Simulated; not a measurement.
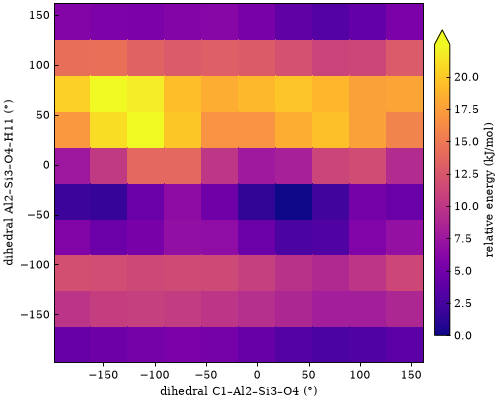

Energy landscape of CH₆AlFOSi, SMILES [CH3][AlH][SiH](O)F. Coordinates scanned: (1) dihedral C1–Al2–Si3–O4; (2) dihedral Al2–Si3–O4–H11. Nothing is relaxed (all other coordinates rigid). The grid has 10 × 10 points. Points are written as (first, second). Energies: kJ/mol, counted from the lowest grid point. The calculation used an electronic-structure code, RKS PBE-D4/def2-SVP.

In the figure: one coloured cell a grid point, one colour for all values above the top of the scale. 

**Summarise what can be read from the map.**

The lowest grid point is at (36°, −36°). Some other grid points that lie below all their computed neighbours, which need not make them true minima: (−144°, −36°) (1.8 kJ/mol higher); (72°, −180°) (2.8 kJ/mol higher). The highest grid point, (−144°, 72°), lies 22.5 kJ/mol above the lowest.

The input of one point:

```yaml
crystal:
  periodic: [false, false, false]
  atoms:
    - { symbol: C, position_ang: [-1.433065, 0.645207, -1.19325] }
    - { symbol: Al, position_ang: [0.21332, -0.430789, -1.063821] }
    - { symbol: Si, position_ang: [1.404274, -0.481033, 1.104262] }
    - { symbol: O, position_ang: [0.30786, -0.453279, 2.384372] }
    - { symbol: F, position_ang: [2.331072, 0.891221, 1.137793] }
    - { symbol: H, position_ang: [-1.327749, 1.406144, -1.997784] }
    - { symbol: H, position_ang: [-1.711401, 1.179117, -0.261966] }
    - { symbol: H, position_ang: [-2.294522, 0.006648, -1.489071] }
    - { symbol: H, position_ang: [0.72947, -1.229837, -2.358855] }
    - { symbol: H, position_ang: [2.310392, -1.630502, 1.447532] }
    - { symbol: H, position_ang: [-0.481832, 0.093979, 2.226987] }
basis:
  gaussian: { orbitals: def2-SVP }
hamiltonian:
  xc: pbe
  dispersion: d4
output:
  forces: true
```

Each point was launched as `dft run input.yaml --threads 1 --pin off --max-ram 2560MiB --backend cpu --events-out ev --progress --plain --runs-dir out`. The whole map (100 points run) took 9.9 min on 1 thread of Intel(R) Xeon(R) Platinum 8375C CPU @ 2.90GHz (Ice Lake), with other jobs on the host.
